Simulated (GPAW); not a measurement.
## Calculation of the molecule and its ions, with input and output: C₂H₂P (charge −1)

System: C₂H₂P, charge −1, SMILES C#C[PH-].
Method: RPBE/real-space grid, RKS, scalar-relativistic datasets (GPAW 26.7.0).

The geometry comes from this level: GFN2-xTB.

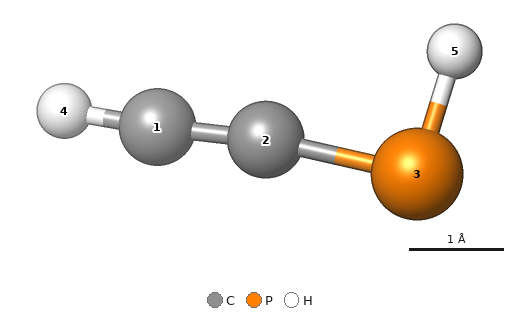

**Figure 1.** The structure as given in the input (ball-and-stick view, seen at a tilt; atoms are numbered from 1 in the order of the input).

Input file (calc.py)
```python
from ase import Atoms
from gpaw import GPAW

# Geometry
system = Atoms('CCPHH',
    positions=[[ -1.110730,  -0.608500,  -0.001080],
               [  0.025550,  -0.199150,   0.075260],
               [  1.691230,   0.230500,   0.271370],
               [ -2.112640,  -0.917420,  -0.100660],
               [  1.506590,   1.494580,  -0.244890]])
system.center(vacuum=5.5)

energies = {}
for name, charge, unpaired in [('start', -1, 0), ('oxidised', 0, 1)]:
    system.set_initial_magnetic_moments([unpaired / len(system)] * len(system))
    dft = GPAW(mode='fd',
               h=0.18,
               xc='RPBE',
               charge=charge,
               occupations={'name': 'fermi-dirac', 'width': 0.0, 'fixmagmom': unpaired > 0},
               maxiter=100,
               symmetry='off',
               txt=f'{name}.txt')
    system.calc = dft
    energies[name] = system.get_potential_energy()
    print(f'{name:10} {energies[name]:12.5f} eV')

ip = energies['oxidised'] - energies['start']
print(f'Vertical IP: {ip:.3f} eV')
```

Run on 1 thread of Intel Xeon @ 2.70GHz, 189 GiB of memory available, shared host.

Run as:
```bash
python calc.py
```

The program's output
```
start         -27.67051 eV
oxidised      -26.21322 eV
Vertical IP: 1.457 eV
```

Key numbers

| quantity | value |
| --- | --- |
| outcome | converged |
| ionisation energy | 1.46 eV |
| wall time | 4.8 min |
| peak memory | 1.9 GiB |
